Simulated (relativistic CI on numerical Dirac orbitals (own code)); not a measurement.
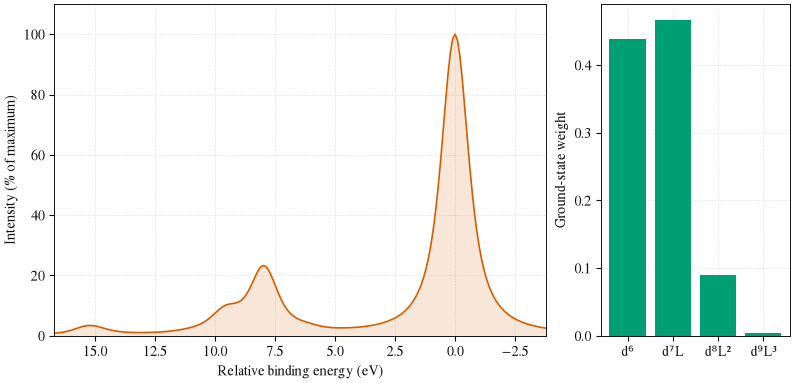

1s photoemission of nominal Fe²⁺ (d⁶) with Δ = 2.3, U_dd = 5.3, U_pd = 6.2, 10Dq = 1.25 (ligand 0.8), V(eg) = 2.5, V(t2g) = −1.19 eV, final-state hopping scaled by 1. Charge-transfer multiplet model of a cubic metal–ligand cluster, up to 3 ligand holes (L), atomic integrals computed for Dirac–Coulomb–Breit ions and scaled by 0.9, 300 K, Voigt broadening (Lorentzian 1.1 eV, Gaussian 0.6 eV). Energies are counted from the highest peak in the lower part of the range.

Question: Describe the spectrum and the ground state.

Answer: The main maxima lie at 0.0 eV (100) and 8.0 eV (23), heights in % of the largest. The ground state is 44 % d⁶, 47 % d⁷L and 9 % d⁸L², with 6.66 d electrons and S = 0.02.
